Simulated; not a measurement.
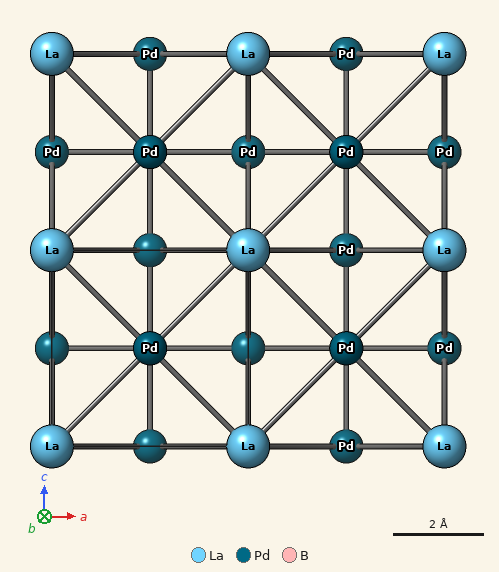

This is the input geometry for a relaxation of a crystal of LaBPd₃ (a generated structure, set up in Pm-3m). Style: ball-and-stick. Shown: the cell of the calculation, repeated 2 × 1 × 2 with one cell outlined, along the b axis.

The calculation used DFT PBE, scalar-relativistic, plane waves, PAW.

Input
```yaml
crystal:
  lattice:
    - [4.3836821066, 0.0, 0.0]
    - [0.0, 4.3836821066, 0.0]
    - [0.0, 0.0, 4.3836821066]
  atoms:
    - { symbol: La, position: [0.0, 0.0, 0.0] }
    - { symbol: Pd, position: [0.0, 0.5, 0.5] }
    - { symbol: Pd, position: [0.5, 0.0, 0.5] }
    - { symbol: Pd, position: [0.5, 0.5, 0.0] }
    - { symbol: B, position: [0.5, 0.5, 0.5] }
basis:
  ecutwfc: 420
kpoints:
  mp_grid: { grid: [8, 8, 8] }
hamiltonian:
  xc: pbe
scf:
  occupations: { method: gaussian, width: 0.05 }
output:
  forces: true
  stress: true
  eigenvalues: true
relax:
  adjacent_minimum: "off"
  f_tol: 0.01
  max_steps: 50
  cell: { stress_tol: 0.1 }
```

Run as
```bash
dft run input.yaml --threads 8 --pin off --max-ram 14336MiB --backend cpu --events-out ev --progress --plain --runs-dir out
```

**What does the optimiser find from here?**

No atom moves by more than 0.005 Å relative to the cell. The volume changes by +2.0 %, with a = b = c 4.384 → 4.413 Å (+0.7 %). Some distances before and after: La1–Pd2 3.100 → 3.121 Å, Pd2–B5 2.192 → 2.207 Å. The space group stays Pm-3m (No. 221). Over 2 accepted moves (3 points after the start) the energy falls by 2.7 meV per atom. All forces vanish by symmetry, so only the cell relaxes. The pressure goes from 2.62 to −0.05 GPa. The SCF was repeated once at an unchanged geometry on a basis and grid sized afresh for the cell, which shifted the energy by 0.1 meV per atom at most.

Final geometry:

```
CELL_PARAMETERS angstrom
4.41306 0.00000 0.00000
0.00000 4.41306 0.00000
0.00000 0.00000 4.41306
ATOMIC_POSITIONS crystal
La 0.00000 0.00000 0.00000
Pd 0.00000 0.50000 0.50000
Pd 0.50000 0.00000 0.50000
Pd 0.50000 0.50000 0.00000
B 0.50000 0.50000 0.50000
```

Time and hardware: the PBE cell relaxation behind this (5 atoms in its input) took 4.3 s of wall time on 8 threads of Arm Neoverse V1, with a peak memory of 0.56 GiB. The host was shared, so the time is rough. The program was a development build.
